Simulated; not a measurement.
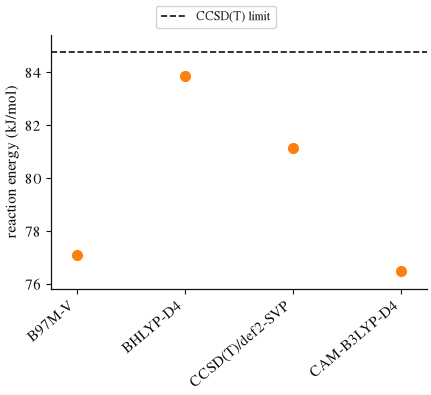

Electronic reaction energy of InBr₂Cl ([Cl][In]([Br])[Br]) + H₂ ([H][H]) → InHBr₂ ([Br][InH][Br]) + HCl (Cl) (SMILES in brackets) at several levels (functionals in def2-TZVPP unless a basis is named), isolated molecules at PBE0-D4 triple-zeta geometries, minima by their frequencies, no zero-point or thermal terms. The line is frozen-core CCSD(T) at the basis limit (MP2 extrapolated from triple and quadruple zeta, plus CCSD(T) less MP2 in a smaller set). The distance of CCSD(T)/def2-SVP to the limit includes basis error. Core potentials past Kr. The limit lies 6.4 kJ/mol from CCSD(T)/def2-TZVPP, so the line itself is uncertain by a part of that.

What do zero-point energy and temperature add?

Answer. Zero-point change 4.5 kJ/mol; at 298.15 K and 1 bar the CCSD(T) limit plus thermal terms gives an enthalpy of reaction of 85.9 and a free energy of 80.1 kJ/mol (harmonic PBE0-D4 modes, ideal gas).

Give the values.

Answer.
```csv
level,kJ/mol,less CCSD(T) limit
B97M-V,77.1,−7.6
BHLYP-D4,83.9,−0.9
CCSD(T)/def2-SVP,81.1,−3.6
CAM-B3LYP-D4,76.5,−8.3
CCSD(T) limit,84.8,0.0
```

Known limits of this run: no scalar relativity up to krypton; outer-core shells are correlated without core-valence functions, which makes the correlated values less sure; spin-orbit coupling is left out, and with In it can shift these values.
